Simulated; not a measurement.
## Run report: EuFe₂P₂, single-point calculation

EuFe₂P₂ (I4/mmm, 5 atoms in the cell), computed with DFT, PBE, plane waves, PAW, Ueff = 6 eV on Eu f, spin-polarised.

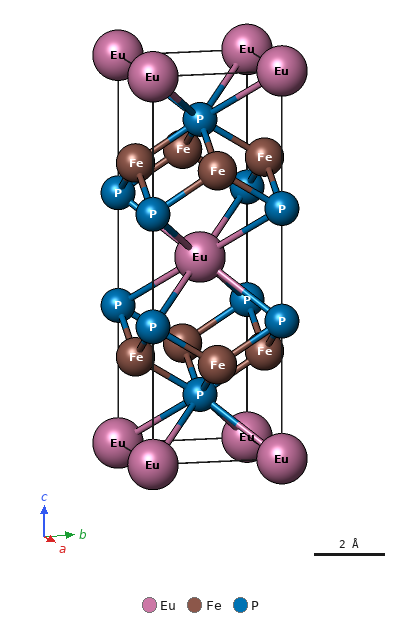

**Figure 1.** The structure (ball-and-stick view of the cell 2 times as large as that of the calculation, set on its symmetry axes, seen slightly off an axis).

Summary

| quantity | value |
| --- | --- |
| outcome | converged |
| space group (tolerance 0.01 Å) | I4/mmm (139) |
| electrons treated | 59 |
| free energy | −19241.7965 eV |
| Fermi energy | 13.550 eV |
| gap on the k-point mesh | none (metallic) |
| net moment of the cell | 6.98 μB |
| integrated absolute moment | 7.25 μB |
| pressure | −3.92 GPa |
| largest force (length of the vector) | 1.024 eV/Å |
| hardware | 2 threads of Intel Xeon @ 2.50GHz (Skylake/Cascade Lake), 189 GiB of memory available, shared host |
| wall time | 30 s (CPU time 47 s) |
| peak memory | 0.47 GiB |

Remarks

Settings chosen away from the usual ones: coarse mesh, to find the state of the open shells. These settings are looser than, or depart from, a standard set-up, so the numbers are not reference values for this system. The k-point mesh is coarse (a preliminary or cheap run), so energies and forces are approximate. The program warns: the cutoff is below the recommended one. DFT+U on an f shell has many self-consistent states, and spin–orbit coupling is left out here.

Input
```yaml
crystal:
  lattice:
    - [-1.9089, 1.9089, 5.6186]
    - [1.9089, -1.9089, 5.6186]
    - [1.9089, 1.9089, -5.6186]
  atoms:
    - { symbol: Eu, position: [0.0, 0.0, 0.0], spin: 7.0 }
    - { symbol: Fe, position: [0.25, 0.75, 0.5], spin: 2.5 }
    - { symbol: Fe, position: [0.75, 0.25, 0.5], spin: 2.5 }
    - { symbol: P, position: [0.3548, 0.3548, 0.0] }
    - { symbol: P, position: [0.6452, 0.6452, 0.0] }
basis:
  ecutwfc: 300
  ecutrho_ratio: 4
kpoints:
  mp_grid: { grid: [5, 5, 5] }
hamiltonian:
  xc: pbe
  hubbard: { sites: [{ species: Eu, l: f, u_eff: 6.0 }] }
scf:
  occupations: { method: gaussian, width: 0.05 }
output:
  forces: true
  stress: true
  eigenvalues: true
  populations: true
  hubbard: { sites: [{ species: Eu, l: f }] }
magnetization:
  spin_polarized: true
```

Launched with:
```bash
dft run input.yaml --threads 2 --pin off --max-ram 5120MiB --backend cpu --events-out ev --progress --plain --runs-dir out
```

Output
```
Warning: basis.ecutwfc = 300 eV is below the records' recommended 420 eV, and the density's cutoff is lower with it unless basis.ecutrho_ratio is high enough to keep the records' density cutoff: compare with a run at a higher cutoff
Warning: basis.ecutrho_ratio = 4 (ecutrho = 1200 eV) is below the records' recommended 1680 eV
basis.fft_grid_basis auto: the FFT boxes are laid along the combinations [[1, 0, 1], [0, 1, 1], [0, 0, 1]] of the cell's own vectors, 3.818, 3.818 and 6.233 Å long. The dense box has 24×24×36 points. Along the cell's own vectors, as sized, it would have 36×36×36, 2.25 times as many. Of the 16 symmetry operations that the crystal satisfies within crystal.symmetry.tolerance (time reversal apart; of a slab, those that keep its plane) the dense box along the cell's own vectors carries 16, and the one as laid loses 12 of those. basis.fft_grid_basis: typed keeps the cell's own vectors: state it where this run's energies or levels are differenced outside the engine with another run's, or held beside a run that keeps those vectors.
Eu: projections on atomic orbitals take those of the free atom [Kr 4d10] 4f7 5s2 5p6 5d0 6s2, of charge +0.00 (hamiltonian.pseudopotentials.projection_atoms); the dataset's partial waves leave at most 1.0e-3 of an orbital's norm unspanned inside its sphere
Fe: projections on atomic orbitals take those of the free atom [Ne] 3s2 3p6 3d6 4s2, of charge +0.00 (hamiltonian.pseudopotentials.projection_atoms); the dataset's partial waves leave at most 1.1e-6 of an orbital's norm unspanned inside its sphere
P: projections on atomic orbitals take those of the free atom [Ne] 3s2 3p3, of charge +0.00 (hamiltonian.pseudopotentials.projection_atoms); the dataset's partial waves leave at most 1.0e-7 of an orbital's norm unspanned inside its sphere
Engine: dft, x86_64-unknown-linux-gnu
Pseudopotentials: kind: paw
Pseudopotential: Eu, paw, valence charge 17, recommended cutoff 420 eV (normal), Eu.paw
Pseudopotential: Fe, paw, valence charge 16, recommended cutoff 420 eV (normal), Fe.paw
Pseudopotential: P, paw, valence charge 5, recommended cutoff 420 eV (normal), P.paw
Functional definition: PBE
  parameter kappa = 0.804
  parameter beta = 0.06672455060314922
  exchange = pbe_x(kappa = kappa, mu = beta*pi^2/3)
  correlation = pbe_c(beta = beta)
Crystal: 5 atoms, lattice volume = 81.894 Å³
Basis set: ecut = 300 eV, 963 PW (Γ), FFT grids on a1+a3, a2+a3, a3, exchange–correlation on 48×48×72 points (8 copies of the dense FFT grid, shifted against one another)
Bands: 43, of which v1, the nominal top of the filled ones, is band 30 counted from 1 (29 counted from 0)
Symmetry: 16 space group operations
Space group: I4/mmm (ITA 139), of the structure as read, at distance tolerance 4.3e-5 Å
Magnetic group: BNS 139.531 (UNI 1191), of the structure as read, at distance tolerance 4.3e-5 Å
k-points: 18 of 125
Non-local potential: Eu, projectors of the file, l = 0: 3, l = 1: 2, l = 2: 2, l = 3: 3
Non-local potential: Fe, projectors of the file, l = 0: 3, l = 1: 2, l = 2: 3, l = 3: 1
Non-local potential: P, projectors of the file, l = 0: 2, l = 1: 2, l = 2: 2
PAW form: soft (Blöchl's): semilocal exchange-correlation on the pseudo side does not see the compensation charge
PAW one-centre angular grid: Eu, 590 points (default); XC on 64 Gauss nodes
PAW one-centre angular grid: Fe, 590 points (default); XC on 64 Gauss nodes
PAW one-centre angular grid: P, 110 points (default); XC on 64 Gauss nodes
Initial density: superposition of atomic densities (chi_scale 0.1, normalization cell)
Starting moments: Σ|m| = 5 μB on 2 of 5 sites
Initial wavefunctions: pseudopotential atomic-orbital guess
Functional: x = pbe(κ = 0.804, μ = 0.2195149727645171), c = pbe(β = 0.06672455060314922)
SCF iter   1: F=—  HF=-19240.353122 eV  |F-HF|=—  |Δ(HF+E_count)|=         —  Δρ=8.66e-2 (↑4.62e-2 ↓8.66e-2)  dr2=9.72e0  dr2_m=2.61e0  M=9.444 μB ∫|m|=9.828 μB  β_m=0.30  ethr=3.10e-3  ⟨swp⟩=6.3  Hψ=6312  notcnv=0  defer=7
preconditioner: auto → Kerker (q_TF=auto, 2.583 Å⁻¹)  [metal: Δε(μ)=0.036 eV  Ē_g=10.553 eV  σ=0.050 eV  W_gap=0.35  n_scr=32 (ndim 8)  ℏωp=26.3 eV  f_vac=0.000  D(μ)=7.18/eV (n_scr^D=86)]
spin=Collinear: Kerker preconditioning applied to the charge; magnetization (m = ρ↑ − ρ↓) channel mixes plain (no charge-response kernel on spin).
SCF iter   2: F=—  HF=-19240.494989 eV  |F-HF|=—  |Δ(HF+E_count)|=   1.42e-1  Δρ=6.02e-2 (↑6.02e-2 ↓3.59e-2)  dr2=2.08e0  dr2_m=1.39e0  M=9.574 μB ∫|m|=9.981 μB  β_m=0.43  ethr=3.10e-3  ⟨swp⟩=2.2  Hψ=2578  notcnv=0
SCF iter   3: F=—  HF=-19241.134529 eV  |F-HF|=—  |Δ(HF+E_count)|=   6.40e-1  Δρ=6.18e-2 (↑2.54e-2 ↓6.18e-2)  dr2=3.86e0  dr2_m=1.21e0  M=8.927 μB ∫|m|=9.449 μB  β_m=0.34  ethr=3.10e-3  ⟨swp⟩=3.0  Hψ=3656  notcnv=0
SCF iter   4: F=—  HF=-19241.468398 eV  |F-HF|=—  |Δ(HF+E_count)|=   3.34e-1  Δρ=4.17e-2 (↑4.17e-2 ↓1.95e-2)  dr2=4.13e-1  dr2_m=6.57e-1  M=8.510 μB ∫|m|=8.977 μB  β_m=0.64  ethr=3.10e-3  ⟨swp⟩=3.0  Hψ=2719  notcnv=0
SCF iter   5: F=—  HF=-19241.669497 eV  |F-HF|=—  |Δ(HF+E_count)|=   2.01e-1  Δρ=1.49e-2 (↑1.48e-2 ↓1.49e-2)  dr2=6.00e-2  dr2_m=1.48e-1  M=7.584 μB ∫|m|=7.944 μB  β_m=0.88  ethr=7.00e-4  ⟨swp⟩=4.2  Hψ=3670  notcnv=0
SCF iter   6: F=—  HF=-19241.797193 eV  |F-HF|=—  |Δ(HF+E_count)|=   1.28e-1  Δρ=9.12e-3 (↑5.75e-3 ↓9.12e-3)  dr2=1.29e-1  dr2_m=1.20e-2  M=7.173 μB ∫|m|=7.372 μB  β_m=0.93  ethr=1.02e-4  ⟨swp⟩=4.0  Hψ=3728  notcnv=0  defer=1
SCF iter   7: F=—  HF=-19241.782316 eV  |F-HF|=—  |Δ(HF+E_count)|=   1.49e-2  Δρ=7.74e-3 (↑7.74e-3 ↓5.84e-3)  dr2=1.27e-2  dr2_m=3.05e-2  M=7.193 μB ∫|m|=7.395 μB  β_m=0.88  ethr=1.02e-4  ⟨swp⟩=3.1  Hψ=2687  notcnv=0  defer=1
SCF iter   8: F=—  HF=-19241.795310 eV  |F-HF|=—  |Δ(HF+E_count)|=   1.30e-2  Δρ=3.54e-3 (↑3.54e-3 ↓1.04e-3)  dr2=1.12e-2  dr2_m=2.59e-3  M=7.027 μB ∫|m|=7.210 μB  β_m=0.94  ethr=2.15e-5  ⟨swp⟩=3.2  Hψ=3069  notcnv=0  defer=1
SCF iter   9: F=—  HF=-19241.795937 eV  |F-HF|=—  |Δ(HF+E_count)|=   6.27e-4  Δρ=1.31e-3 (↑1.03e-3 ↓1.31e-3)  dr2=3.95e-3  dr2_m=2.60e-4  M=6.973 μB ∫|m|=7.274 μB  β_m=0.90  ethr=1.90e-5  ⟨swp⟩=2.8  Hψ=2565  notcnv=0  defer=2
SCF iter  10: F=—  HF=-19241.796363 eV  |F-HF|=—  |Δ(HF+E_count)|=   4.26e-4  Δρ=5.70e-4 (↑5.70e-4 ↓1.95e-4)  dr2=2.57e-4  dr2_m=7.33e-5  M=6.987 μB ∫|m|=7.249 μB  β_m=0.89  ethr=6.69e-6  ⟨swp⟩=2.1  Hψ=2206  notcnv=0
SCF iter  11: F=—  HF=-19241.796415 eV  |F-HF|=—  |Δ(HF+E_count)|=   5.15e-5  Δρ=1.92e-4 (↑1.92e-4 ↓6.20e-5)  dr2=3.91e-5  dr2_m=7.39e-6  M=6.985 μB ∫|m|=7.254 μB  β_m=0.94  ethr=4.35e-7  ⟨swp⟩=2.0  Hψ=2637  notcnv=0
Initial density: handed on by an earlier stage of this run
Starting moments: Σ|m| = 5 μB on 2 of 5 sites; this step starts from the density that it was given
iter 1 solved again at ethr=8.62e-8 eV; its pass at ethr=1.69e-6 eV (dr2=5.08e-5 eV) is discarded
SCF iter   1: F=—  HF=-19241.796458 eV  |F-HF|=—  |Δ(HF+E_count)|=         —  Δρ=3.44e-4 (↑3.44e-4 ↓6.22e-5)  dr2=1.04e-4  dr2_m=2.22e-5  M=6.984 μB ∫|m|=7.252 μB  ethr=8.62e-8  ⟨swp⟩=2.2  Hψ=12224  notcnv=0
iteration 1: the SCF starts in the orbital order of the open f shells that the search before it chose, by its bands or by converging an SCF in each of two, with that order's moments; no other order was found more than 0.2 meV higher (one found slightly lower counts as degenerate)
preconditioner: auto → Kerker (q_TF=auto, 2.583 Å⁻¹)  [metal: Δε(μ)=0.037 eV  Ē_g=10.165 eV  σ=0.050 eV  W_gap=0.37  n_scr=32 (ndim 8)  ℏωp=26.3 eV  f_vac=0.000  D(μ)=1.82/eV (n_scr^D=10)]
spin=Collinear: Kerker preconditioning applied to the charge; magnetization (m = ρ↑ − ρ↓) channel mixes plain (no charge-response kernel on spin).
SCF iter   2: F=—  HF=-19241.796564 eV  |F-HF|=—  |Δ(HF+E_count)|=         —  Δρ=5.22e-4 (↑5.22e-4 ↓1.19e-4)  dr2=3.56e-4  dr2_m=3.57e-5  M=6.985 μB ∫|m|=7.255 μB  β_m=0.30  ethr=8.62e-8  ⟨swp⟩=3.0  Hψ=2768  notcnv=0
Mixer restart at iter 2: flushing history
SCF iter   3: F=—  HF=-19241.796484 eV  |F-HF|=—  |Δ(HF+E_count)|=   8.01e-5  Δρ=1.80e-4 (↑1.80e-4 ↓1.02e-4)  dr2=7.97e-5  dr2_m=2.63e-6  M=6.984 μB ∫|m|=7.254 μB  β_m=0.36  ethr=8.62e-8  ⟨swp⟩=2.0  Hψ=2646  notcnv=0
SCF iter   4: F=—  HF=-19241.796468 eV  |F-HF|=—  |Δ(HF+E_count)|=   1.60e-5  Δρ=8.38e-5 (↑8.38e-5 ↓6.72e-5)  dr2=3.35e-5  dr2_m=2.49e-7  M=6.984 μB ∫|m|=7.254 μB  β_m=0.35  ethr=8.62e-8  ⟨swp⟩=2.1  Hψ=2252  notcnv=0
SCF iter   5: F=—  HF=-19241.796464 eV  |F-HF|=—  |Δ(HF+E_count)|=   3.99e-6  Δρ=4.62e-5 (↑3.02e-5 ↓4.62e-5)  dr2=9.44e-6  dr2_m=2.12e-7  M=6.984 μB ∫|m|=7.254 μB  β_m=0.57  ethr=5.67e-8  ⟨swp⟩=1.2  Hψ=1560  notcnv=0
SCF iter   6: F=—  HF=-19241.796460 eV  |F-HF|=—  |Δ(HF+E_count)|=   3.52e-6  Δρ=2.09e-5 (↑2.09e-5 ↓1.24e-5)  dr2=6.20e-7  dr2_m=8.53e-8  M=6.984 μB ∫|m|=7.254 μB  β_m=0.79  ethr=1.60e-8  ⟨swp⟩=2.1  Hψ=2253  notcnv=0
SCF iter   7: F=—  HF=-19241.796461 eV  |F-HF|=—  |Δ(HF+E_count)|=   7.14e-7  Δρ=3.56e-6 (↑3.56e-6 ↓2.61e-6)  dr2=1.32e-8  dr2_m=2.92e-9  M=6.984 μB ∫|m|=7.253 μB  β_m=0.87  ethr=1.05e-9  ⟨swp⟩=2.2  Hψ=2400  notcnv=0
SCF iter   8: F=-19241.796461 eV  HF=-19241.796461 eV  |F-HF|=2.19e-9  |Δ(HF+E_count)|=   2.34e-8  Δρ=1.94e-6 (↑1.94e-6 ↓1.18e-6)  dr2=3.40e-9  dr2_m=9.69e-10  M=6.984 μB ∫|m|=7.253 μB  ethr=2.24e-11  ⟨swp⟩=4.1  Hψ=5929  notcnv=0
SCF 1 converged in 8 iterations: F = -19241.796461 eV  dr2 = 3.40e-9
  greatest PAW one-centre occupation: 1.002 electrons in one spin orbital (limit 2), on the Fe atom at site 2 (counted from 0), in its partial waves of l = 1
SCF converged after 19 iterations (11 of them in the search for the orbital order of the open f shells)
Magnetization: 6.9843 μB (32.9921 up, 26.0079 down)
Absolute magnetization: 7.2535 μB (∫|ρ↑−ρ↓|, with the PAW one-centre terms)
Spin contamination: 0.0674 ħ² per cell (⟨S²⟩ above its minimum at these occupations)
Per-site moments (μB) at R_I (Å): [(6.894441635997551, 1.3011777630827044), (-0.043118367646349416, 0.9252126626739362), (-0.043118367646349395, 0.9252126626739362), (-0.016303725768292216, 0.9252126626739362), (-0.01630372576829204, 0.9252126626739362)]
Free energy (F): -19241.796461 eV
Harris-Foulkes:  -19241.796461 eV  (|F-HF|=2.19e-9)
Internal energy: -19241.794186 eV  (E = F + TS)
E sigma→0 (E₀):  -19241.795323 eV
Entropy (-TS):   -0.002275 eV (-0.455 meV/atom)
Fermi energy:    13.549993 eV
--- Per-component energies (eV) ---
  E_band       = -481.690885
  E_kinetic    = 1208.538438
  E_local      = -8001.640685  (includes V_loc(G=0)·N_el)
  E_nonlocal   = 996.345116
  E_hartree    = 3420.354516
  E_xc         = -540.021438
  E_vxc        = -633.538637  (∫ρ·V_xc dr)
  E_hubbard    = 0.209989  (on-site DFT+U / exact-exchange correction)
  E_vhub       = -20.464153  (the Hubbard potential's part of the band-sum identity)
  E_paw        = -10276.898672  (= ΣΔE_a)
  E_vpaw       = -871.649845  (= ΣTr[D̂ρ^β])
  E_aug_tail   = 0.006384  (compensation charges beyond the density's cutoff)
  E_ewald      = -6048.687835
  E_smearing   = -0.002275  (= −TS)
  E_closure    = -0.000000  (closes the sum)
  Σ components = -19241.796461   (vs F -19241.796461, Δ=0.00e0)
--- Forces (eV/Å), atoms counted from 1 ---
  atom   1  Eu     0.00000000     0.00000000    -0.00000000
  atom   2  Fe    -0.00000000    -0.00000000     0.00000000
  atom   3  Fe     0.00000000    -0.00000000     0.00000000
  atom   4  P      0.00000000    -0.00000000    -1.02413172
  atom   5  P     -0.00000000     0.00000000     1.02413172
  max |Σ_I F_I| component: 2.22e-16 eV/Å
--- Stress (GPa, compression-positive) ---
       -3.987792       0.000000      -0.000000
        0.000000      -3.987792       0.000000
       -0.000000       0.000000      -3.782740
  P = ⅓ Tr σ = -3.9194 GPa (-39.194 kbar)
--- Band table (eV; the first three rows and the last of 36) ---
  k-point 0 ↑: bands = ["-73.0906", "-73.0688", "-39.2665", "-39.2665", "-39.1657", "-39.1657", "-39.0461", "-39.0227", "-26.7298", "-5.6149", "-5.5335", "-5.5335", "1.1598", "3.4167", "7.7366", "9.7539", "9.8296", "9.8296", "10.5848", "10.5848", "11.0067", "11.3345", "11.5427", "11.5427", "11.6322", "11.6702", "11.7696", "11.7696", "12.7400", "13.0623", "13.3771", "13.5456", "13.5456", "13.8225", "14.3534", "16.2636", "16.2636", "16.8851", "17.3172", "18.2838", "18.3376", "18.7955", "18.8843"]
  k-point 1 ↑: bands = ["-73.0868", "-73.0727", "-39.2762", "-39.2312", "-39.2043", "-39.1612", "-39.0402", "-39.0260", "-26.7191", "-5.6680", "-5.6376", "-5.5717", "1.7983", "3.3700", "8.2757", "9.1192", "9.3059", "9.9714", "10.0693", "10.5824", "11.2217", "11.4935", "11.5476", "11.5567", "11.6239", "11.6860", "11.7175", "11.7930", "12.7494", "12.8909", "12.9811", "13.0737", "13.1977", "13.8265", "14.5163", "14.6424", "16.4305", "17.2572", "17.4177", "17.7832", "18.7692", "18.8358", "18.8495"]
  k-point 2 ↑: bands = ["-73.0809", "-73.0787", "-39.2842", "-39.2711", "-39.1646", "-39.1526", "-39.0357", "-39.0326", "-26.7007", "-5.8167", "-5.8031", "-5.5117", "2.7649", "3.4172", "7.9185", "7.9559", "9.7289", "10.0571", "10.2189", "11.0280", "11.2381", "11.5220", "11.5523", "11.5984", "11.6237", "11.6461", "11.6828", "11.8558", "12.0049", "12.1586", "12.5055", "12.9145", "13.2078", "13.4724", "13.9510", "14.5755", "14.6541", "17.4980", "17.7853", "18.5430", "18.8473", "19.2279", "19.7252"]
  k-point 17 ↓: bands = ["-73.1374", "-73.1199", "-39.2918", "-39.2890", "-39.2041", "-39.2037", "-39.1286", "-39.1107", "-23.5874", "-3.3705", "-3.3565", "-3.1551", "2.0729", "2.8187", "8.5045", "9.3209", "9.8864", "10.0513", "10.2725", "10.4912", "11.1899", "12.3989", "12.8070", "13.2089", "13.3897", "14.0529", "14.2689", "14.5773", "15.7144", "15.9128", "16.3996", "17.4251", "17.9994", "18.3377", "18.3441", "19.0301", "20.6285", "21.7879", "21.8106", "21.8991", "22.2323", "22.2878", "22.3250"]
Occupation matrices written to [file]
--- Löwdin populations: 5 sites ---
  site symbol       q [e]    m [muB]
     0     Eu     17.0953     7.1121
     1     Fe     15.6976    -0.0435
     2     Fe     15.6976    -0.0435
     3      P      5.0083    -0.0272
     4      P      5.0083    -0.0272
  spilling = 0.008356 (of n_electrons = 59.000000)
--- Occupation matrices: 1 shell (run DFT+U table (all-electron-ortho-atomic); ε = 9.29e-4) ---
  Eu0 f_4F: site group D4h (4/mmm)
  Eu0 f_4F up     Tr n = 6.9454  λ = 0.985 0.992 0.992 0.993 0.994 0.994 0.995  [xyz 1.00 B1u(1.00) | 3× z(x2-y2) 0.33 Eu(0.67) | 3× z3 0.33 Eu(0.67)]
  Eu0 f_4F dn     Tr n = 0.0159  λ = 0.002 0.002 0.002 0.002 0.002 0.002 0.004  [6× z3 0.17 Eu(0.67) | xyz 1.00 B1u(1.00)]
  Tr n, λ and their labels are of the run-group-symmetrised matrices; stabiliser: 16 of 32 elements of G0×{1,Θ} (closed), max defect 2.7e-15 at τ = 2.0e-4
```

File populations.tsv
```
# site	symbol	l	j	q_up	q_dn
# orbitals = lowdin
# n_electrons = 59.000000
# spilling = 0.008356
# projection_atom_Eu: [Kr 4d10] 4f7 5s2 5p6 5d0 6s2
# projection_atom_Fe: [Ne] 3s2 3p6 3d6 4s2
# projection_atom_P: [Ne] 3s2 3p3
0	Eu	0_5S	-	0.975143	0.977852
0	Eu	0_6S	-	0.224132	0.201672
0	Eu	1_5P	-	2.988988	2.981043
0	Eu	2_5D	-	0.966324	0.810677
0	Eu	3_4F	-	6.949112	0.020379
1	Fe	0_3S	-	0.986933	0.986858
1	Fe	0_4S	-	0.252741	0.253900
1	Fe	1_3P	-	2.996010	2.995889
1	Fe	2_3D	-	3.591368	3.633891
2	Fe	0_3S	-	0.986933	0.986858
2	Fe	0_4S	-	0.252741	0.253900
2	Fe	1_3P	-	2.996010	2.995889
2	Fe	2_3D	-	3.591368	3.633891
3	P	0_3S	-	0.716811	0.724878
3	P	1_3P	-	1.773730	1.792835
4	P	0_3S	-	0.716811	0.724878
4	P	1_3P	-	1.773730	1.792835
```
